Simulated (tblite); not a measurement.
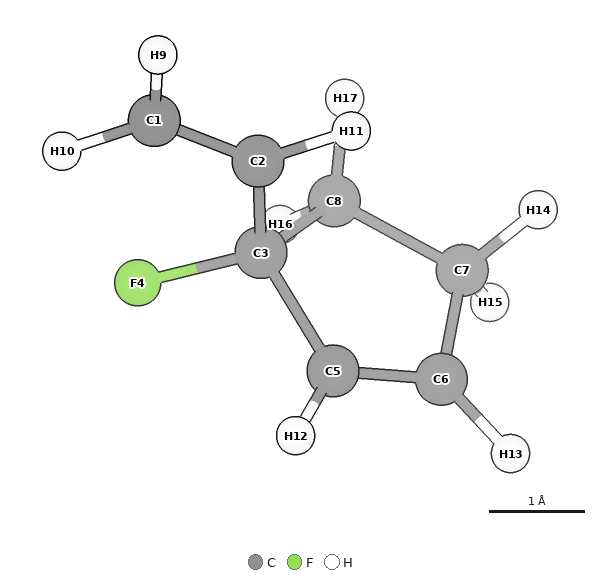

Fig. 1: The structure (ball-and-stick view, seen at a tilt; atoms are numbered from 1 in the order of the input). Bond lengths as drawn: C–C 1.32 to 1.54 Å, C–F 1.39 Å and C–H 1.07 to 1.09 Å.

**Run report: C7H9F, relaxed scan**

- system: C7H9F, SMILES C=C[C@]1(F)C=CCC1
- method: GFN2-xTB relaxed scan under a harmonic restraint, gas phase (tblite 0.8.0)

### Input
```
{"job": {"xc": "GFN2-xTB", "basis": "xTB", "coordinate": [["t", [6, 7, 2, 4], 1.0]], "kind": "drive"}, "charge": 0, "multiplicity": 1}
C      2.603110     0.260239     1.062980
C      1.287455     0.315850     0.986735
C      0.474802    -0.129861    -0.196156
F      1.317972    -0.664749    -1.166139
C     -0.316201     1.021386    -0.766927
C     -1.612790     0.874099    -0.560238
C     -1.940707    -0.394837     0.165448
C     -0.610212    -1.163987     0.175944
H      3.133903     0.596221     1.937130
H      3.196201    -0.129212     0.253011
H      0.684397     0.708075     1.794233
H      0.183427     1.838152    -1.255006
H     -2.380950     1.570779    -0.849041
H     -2.278418    -0.169158     1.180376
H     -2.738542    -0.949702    -0.330126
H     -0.607373    -1.936822    -0.592652
H     -0.403071    -1.634442     1.135438
```

The first line tells a small driver script what to run in tblite; the rest is the geometry in Å.

Hardware: 1 CPU thread, shared host.

Run as:
```bash
OMP_NUM_THREADS=1 python <driver script> task.json out
```

### Log
```
point  coordinate     E/eV
  0     -7.900     -660.13981
  1     -0.100     -660.13463
  2      7.700     -660.13046
  3     15.400     -660.12535
```

### Summary

```json
{"quantity": "outcome", "value": "converged"}
{"quantity": "wall time", "value": "0.82 s"}
{"quantity": "peak memory", "value": "0.19 GiB"}
```

Hardware: one thread of Arm Neoverse V1. The machine was shared with other jobs.
